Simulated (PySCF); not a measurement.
**Single-point calculation, with input and output: HBr (charge +2)**

The run: single-point calculation of HBr, charge +2, multiplicity 3. Method and program: UKS PBE-D4/def2-QZVPP (PySCF 2.14.0).

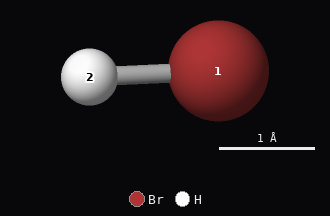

**Figure 1.** The input geometry (ball-and-stick view, seen at a tilt; atoms are numbered from 1 in the order of the input). Bond lengths as drawn: Br–H 1.37 Å.

The input:
```python
import json, numpy as np
from pyscf import gto, scf, dft, mp, cc, lib
mol = gto.M(atom="""
Br     0.000000     0.000000     0.000000
H      0.000000     0.000000     1.372800
""", basis='def2-QZVPP', charge=2, spin=2, verbose=3, max_memory=4000)
def mean_field(mol):
    mf = dft.UKS(mol, xc='pbe')
    mf.grids.level = 3
    mf.disp = "d4"
    mf.conv_tol = 1e-9; mf.chkfile = None; mf.max_cycle = 100
    return mf
last = {}
def solved(mol):
    mf = mean_field(mol); mf.kernel(last.get('dm'))
    if not mf.converged: mf = mf.newton().run(mf.mo_coeff, mf.mo_occ).undo_soscf()
    for _ in range(2 if mol.verbose or not last else 0):   # follow an internal instability downhill
        mo, _, stable, _ = mf.stability(return_status=True)
        if stable: break
        mf.kernel(mf.make_rdm1(mo, mf.mo_occ))
        if not mf.converged: mf = mf.newton().run(mf.mo_coeff, mf.mo_occ).undo_soscf()
    assert mf.converged
    last['dm'] = mf.make_rdm1()
    return mf
out = {}
def energy(mol, gradient=False):
    mf = out['mf'] = solved(mol)
    e = mf.e_tot
    out.update(e=e, ref=mf.e_tot)
    if not gradient: return e
    return e, mf.nuc_grad_method().kernel()
print('Total energy: %.8f Eh' % energy(mol))
mf = out.pop('mf')
out['s2'] = mf.spin_square()[0]
out['dipole'] = mf.dip_moment(unit='Debye').tolist()
out['x'] = mol.atom_coords(unit='angstrom').tolist()
json.dump(out, open('result.json', 'w'))
```

Launch command:
```bash
OMP_NUM_THREADS=2 python input.py
```

Output:
```
WARN: HOMO -0.29504756891222 >= LUMO -0.295047568912632
converged SCF energy = -2573.21826931326  <S^2> = 2.0037424  2S+1 = 3.0024939
<class 'pyscf.dft.uks.UKS'> wavefunction is stable in the internal stability analysis
Total energy: -2573.21826931 Eh
WARN: System has nonzero charge 2; the dipole moment is origin-dependent.
Location of origin: [0. 0. 0.]
Dipole moment(X, Y, Z, Debye): -0.00000, -0.00000,  2.07423
```

Summary:

| quantity | value |
| --- | --- |
| outcome | converged |
| total energy | −70020.8362 eV |
| ⟨S²⟩ | 2.004 |
| SCF solution under orbital rotations | stable |
| hardware | 2 threads of Intel Xeon @ 2.50GHz (Skylake/Cascade Lake), 189 GiB of memory available, shared host |
| wall time | 1.7 min (CPU time 2.3 min) |
| peak memory | 0.48 GiB |
